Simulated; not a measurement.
# States layer by layer in 1T-ZrSSe bilayer

The density of states of 1T-ZrSSe bilayer, projected onto the atoms of each layer (PBE-D3(BJ), 48 × 48 k-points in the plane). Symbols along the top name the layers, the dashed line is the valence edge. The brightest or darkest 1 % of values share one colour.

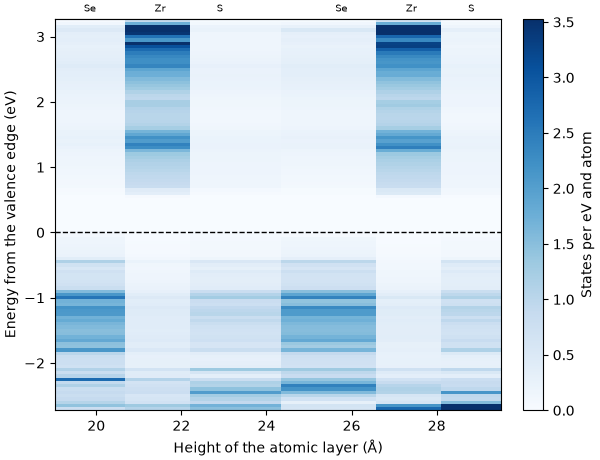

On this mesh of k-points the gap is 0.53 eV, and no layer has states in it. In the top 1 eV of the valence band the Se layer at 19.9 Å has the most states per atom (0.60 per eV), in the lowest 1 eV of the conduction band the Zr layers at 21.5 and 27.4 Å (1.19). The sheet is a model: the run doesn't tell whether it can be made.

Values given without a source come from calculations.

The run (SCF, bands and DOS, PBE-D3(BJ), ZrSeS, 6 atoms, k-mesh 48×48×1, cutoff 420 eV) took 4.2 min on 4 threads of Arm Neoverse V1, shared host.
